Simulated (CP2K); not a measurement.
# C3H6O2 (ethyl formate) at HF/STO-3G

What is the energy change on altering one bond length of C3H6O2 (ethyl formate) at HF/STO-3G? 

The results are computed with CP2K 2026.2.

4 further runs of the same task are left out: 2 that didn't finish, 2 set aside as unsound or not needed.

## 1. The molecule

C3H6O2: 11 atoms, total charge 0, spin state singlet. SMILES: `CCOC=O`. Geometry: relaxed at PBE0-D4/def2-TZVP. This is one conformer, not always the lowest.

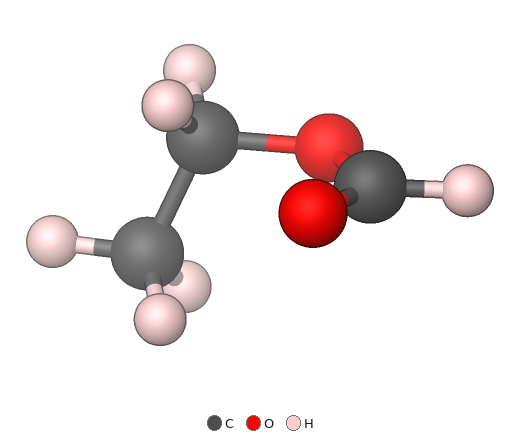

Viewed from a chosen angle; carbon dark grey, oxygen red, hydrogen pink.

## 2. The energy at HF/STO-3G

molecule.xyz

```xyz
11

C     -0.299500    -0.524900     1.232400
C      0.160800     0.664100     0.426200
O     -0.490700     0.711500    -0.855000
C      0.057300    -0.014800    -1.824100
O      1.038300    -0.694200    -1.733000
H      0.156600    -0.494600     2.224600
H     -0.004700    -1.457900     0.750600
H     -1.384300    -0.515300     1.354300
H      1.240500     0.642300     0.270000
H     -0.114700     1.603600     0.905800
H     -0.534200     0.107100    -2.743600
```

mol.inp

```
&GLOBAL
  PROJECT mol
  RUN_TYPE ENERGY
  PRINT_LEVEL MEDIUM
&END GLOBAL

&FORCE_EVAL
  METHOD QS
  &DFT
    BASIS_SET_FILE_NAME ./sto_3g.basis
    POTENTIAL_FILE_NAME POTENTIAL
    CHARGE 0
    MULTIPLICITY 1
    # Quickstep
    &QS
      METHOD GAPW
      EPS_DEFAULT 1.0E-10
    &END QS
    # plane-wave cutoff in Ry
    &MGRID
      CUTOFF 280
      REL_CUTOFF 50
      NGRIDS 4
    &END MGRID
    # cluster boundary conditions
    &POISSON
      PERIODIC NONE
      POISSON_SOLVER MULTIPOLE
    &END POISSON
    &SCF
      SCF_GUESS ATOMIC
      EPS_SCF 1.0E-07
      MAX_SCF 150
      ADDED_MOS 3
      &DIAGONALIZATION
        ALGORITHM STANDARD
      &END DIAGONALIZATION
      &MIXING
        METHOD DIRECT_P_MIXING
        ALPHA 0.4
      &END MIXING
    &END SCF
    # functional
    &XC
      &XC_FUNCTIONAL NONE
      &END XC_FUNCTIONAL
      &HF
        FRACTION 1
        &SCREENING
          EPS_SCHWARZ 1.0E-10
          SCREEN_ON_INITIAL_P F
        &END SCREENING
        &INTERACTION_POTENTIAL
          POTENTIAL_TYPE COULOMB
        &END INTERACTION_POTENTIAL
        &MEMORY
          MAX_MEMORY 1050
        &END MEMORY
      &END HF
    &END XC
    # extra output
    &PRINT
      &MOMENTS
        PERIODIC F
        REFERENCE COM
        MAX_MOMENT 1
      &END MOMENTS
      &MO ON
        ENERGIES T
        OCCUPATION_NUMBERS T
        NDIGITS 6
        &EACH
          QS_SCF 0
        &END EACH
        ADD_LAST NUMERIC
      &END MO
      &LOWDIN ON
      &END LOWDIN
      &HIRSHFELD OFF
      &END HIRSHFELD
    &END PRINT
  &END DFT
  &SUBSYS
    &CELL
      ABC [angstrom] 9.6 10.1 12
      PERIODIC NONE
    &END CELL
    &TOPOLOGY
      COORD_FILE_NAME molecule.xyz
      COORD_FILE_FORMAT XYZ
      &CENTER_COORDINATES
      &END CENTER_COORDINATES
    &END TOPOLOGY
    &KIND C
      BASIS_SET STO-3G
      POTENTIAL ALL
      LEBEDEV_GRID 194
      RADIAL_GRID 100
    &END KIND
    &KIND O
      BASIS_SET STO-3G
      POTENTIAL ALL
      LEBEDEV_GRID 194
      RADIAL_GRID 100
    &END KIND
    &KIND H
      BASIS_SET STO-3G
      POTENTIAL ALL
      LEBEDEV_GRID 194
      RADIAL_GRID 100
    &END KIND
  &END SUBSYS
&END FORCE_EVAL
```

On the command line:

```
$ OMP_NUM_THREADS=1 cp2k.psmp mol.inp > mol.out
```

Log, cut to the lines that bear on the results:

```text
CP2K| version string:                                       CP2K version 2026.2
[...]
 GLOBAL| Method name                                                        CP2K
[...]
 GLOBAL| Run type                                                         ENERGY
[...]
 DFT| Spin restricted Kohn-Sham (RKS) calculation                            RKS
 DFT| Multiplicity                                                             1
[...]
 DFT| Charge                                                                   0
[...]
 QS| Method:                                                                GAPW
[...]
 QS| Density cutoff [a.u.]:                                                140.0
[...]
 QS| Relative density cutoff [a.u.]:                                        25.0
[...]
                             - Atoms:                                         11
[...]
                             - Spherical basis functions:                     31
[...]
 Number of electrons:                                                         40
[...]
     1 P_Mix/Diag. 0.40E+00    0.8     1.30083304      -262.9132095831 -2.63E+02
[...]
    21 DIIS/Diag.  0.11E-06    0.3     0.00000010      -263.3772084919  1.14E-13
  *** SCF run converged in    21 steps ***
[...]
  Overlap energy of the core charge distribution:               0.00000775204636
  Self energy of the core charge distribution:               -241.62132406610706
  Core Hamiltonian energy:                                    -28.91322346719269
  Hartree energy:                                              79.20527712447033
  Exchange-correlation energy:                                  0.00000000000000
  Hartree-Fock Exchange energy:                               -34.37598340549404
[...]
                     Mulliken Population Analysis
 #  Atom  Element  Kind  Atomic population                           Net charge
       1     C        1          6.184978                             -0.184978
       2     C        1          5.980421                              0.019579
       3     O        2          8.265374                             -0.265374
       4     C        1          5.725012                              0.274988
       5     O        2          8.270752                             -0.270752
       6     H        3          0.931169                              0.068831
       7     H        3          0.928420                              0.071580
       8     H        3          0.930517                              0.069483
       9     H        3          0.923682                              0.076318
      10     H        3          0.924702                              0.075298
      11     H        3          0.934975                              0.065025
 # Total charge                             40.000000                  0.000000
[...]
  Dipole moment [Debye]
    X= -0.5946156E+00 Y=  0.5804053E+00 Z=  0.9063734E+00  Total=      1.2296141
 ENERGY| Total FORCE_EVAL ( QS ) energy [hartree]           -263.377208491937836
[...]
```

Wall time 7.8 s (1 thread of Arm Neoverse V1, shared host); peak memory 0.59 GiB.

## 3. The distorted shape

mol.inp

```
&FORCE_EVAL
    METHOD QUICKSTEP
    &DFT
        BASIS_SET_FILE_NAME ./sto_3g.basis
        POTENTIAL_FILE_NAME POTENTIAL
        CHARGE 0
        MULTIPLICITY 1
        &QS
            METHOD GAPW
            EPS_DEFAULT 1.0E-10
        &END QS
        &MGRID
            CUTOFF 280
            REL_CUTOFF 50
            NGRIDS 4
        &END MGRID
        &POISSON
            PERIODIC NONE
            POISSON_SOLVER MULTIPOLE
        &END POISSON
        &SCF
            SCF_GUESS ATOMIC
            EPS_SCF 1.0E-06
            MAX_SCF 50
            &OT ON
                MINIMIZER DIIS
                PRECONDITIONER FULL_SINGLE_INVERSE
            &END OT
            &OUTER_SCF
                EPS_SCF 1.0E-06
                MAX_SCF 10
            &END OUTER_SCF
        &END SCF
        &XC
            &XC_FUNCTIONAL NONE
            &END XC_FUNCTIONAL
            &HF
                FRACTION 1
                &SCREENING
                    EPS_SCHWARZ 1.0E-10
                    SCREEN_ON_INITIAL_P F
                &END SCREENING
                &INTERACTION_POTENTIAL
                    POTENTIAL_TYPE COULOMB
                &END INTERACTION_POTENTIAL
                &MEMORY
                    MAX_MEMORY 1050
                &END MEMORY
            &END HF
        &END XC
        &PRINT
            &MOMENTS
                PERIODIC F
                REFERENCE COM
                MAX_MOMENT 1
            &END MOMENTS
            &MO_CUBES
                NLUMO 5
                NHOMO -1
                WRITE_CUBE F
            &END MO_CUBES
            &LOWDIN ON
            &END LOWDIN
            &HIRSHFELD OFF
            &END HIRSHFELD
        &END PRINT
    &END DFT
    &SUBSYS
        &CELL
            ABC [angstrom] 9.6 10.1 12.3
            PERIODIC NONE
        &END CELL
        &COORD
            C     -0.463918    -0.306986     1.523162
            C     -0.003618     0.882014     0.716962
            O     -0.655118     0.929414    -0.564238
            C      0.057300    -0.014800    -1.824100
            O      1.038300    -0.694200    -1.733000
            H     -0.007818    -0.276686     2.515362
            H     -0.169118    -1.239986     1.041362
            H     -1.548718    -0.297386     1.645062
            H      1.076082     0.860214     0.560762
            H     -0.279118     1.821514     1.196562
            H     -0.534200     0.107100    -2.743600
        &END COORD
        &TOPOLOGY
            &CENTER_COORDINATES
            &END CENTER_COORDINATES
        &END TOPOLOGY
        &KIND C
            BASIS_SET STO-3G
            POTENTIAL ALL
            LEBEDEV_GRID 194
            RADIAL_GRID 100
        &END KIND
        &KIND O
            BASIS_SET STO-3G
            POTENTIAL ALL
            LEBEDEV_GRID 194
            RADIAL_GRID 100
        &END KIND
        &KIND H
            BASIS_SET STO-3G
            POTENTIAL ALL
            LEBEDEV_GRID 194
            RADIAL_GRID 100
        &END KIND
    &END SUBSYS
&END FORCE_EVAL

&GLOBAL
    PROJECT mol
    RUN_TYPE ENERGY
    PRINT_LEVEL MEDIUM
&END GLOBAL
```

On the command line:

```
$ OMP_NUM_THREADS=1 cp2k.psmp -i mol.inp > mol.out 2>&1
```

Log, cut to the lines that bear on the results:

```text
CP2K| version string:                                       CP2K version 2026.2
[...]
 GLOBAL| Method name                                                        CP2K
[...]
 GLOBAL| Run type                                                         ENERGY
[...]
 DFT| Spin restricted Kohn-Sham (RKS) calculation                            RKS
 DFT| Multiplicity                                                             1
[...]
 DFT| Charge                                                                   0
[...]
 QS| Method:                                                                GAPW
[...]
 QS| Density cutoff [a.u.]:                                                140.0
[...]
 QS| Relative density cutoff [a.u.]:                                        25.0
[...]
                             - Atoms:                                         11
[...]
                             - Spherical basis functions:                     31
[...]
 Number of electrons:                                                         40
[...]
     1 OT DIIS     0.80E-01    0.8     0.81864190      -243.9250445575 -2.44E+02
[...]
    43 OT DIIS     0.80E-01    0.3     0.00000081      -263.3141137786 -8.87E-12
  *** SCF run converged in    43 steps ***
[...]
  Overlap energy of the core charge distribution:               0.00000766979396
  Self energy of the core charge distribution:               -241.62132406610706
  Core Hamiltonian energy:                                    -29.26415310545989
  Hartree energy:                                              79.59465727648056
  Exchange-correlation energy:                                  0.00000000000000
  Hartree-Fock Exchange energy:                               -34.21623099860692
[...]
  Dipole moment [Debye]
    X= -0.1950299E+00 Y=  0.8434928E-01 Z=  0.2084529E-01  Total=      0.2135087
[...]
 HOMO - LUMO gap [eV] :   16.061189
 ENERGY| Total FORCE_EVAL ( QS ) energy [hartree]           -263.314113778600017
[...]
```

Wall time 46 s (1 thread of Arm Neoverse V1, shared host); peak memory 0.59 GiB.

## 4. What came out

At HF/STO-3G:

| quantity | value |
| --- | --- |
| first shape: total energy | -263.37721 Eh |
| first shape: dipole moment | 1.23 D |
| first shape: HOMO energy | -9.20 eV |
| first shape: LUMO energy | 8.65 eV |
| first shape: HOMO–LUMO gap | 17.84 eV |
| distorted shape: total energy | -263.31411 Eh |
| distorted shape: dipole moment | 0.21 D |
| distorted shape: HOMO energy | -8.50 eV |
| distorted shape: LUMO energy | 7.57 eV |
| distorted shape: HOMO–LUMO gap | 16.06 eV |
| energy change with the O3–C4 bond stretched from 1.329 to 1.728 Å | 1.717 eV |

What this shows: With the O3–C4 bond stretched from 1.329 to 1.728 Å the energy rises by 1.72 eV (40 kcal/mol). The first shape isn't relaxed at this level, so the change isn't measured from a minimum. The minimal basis adds a large error of its own.
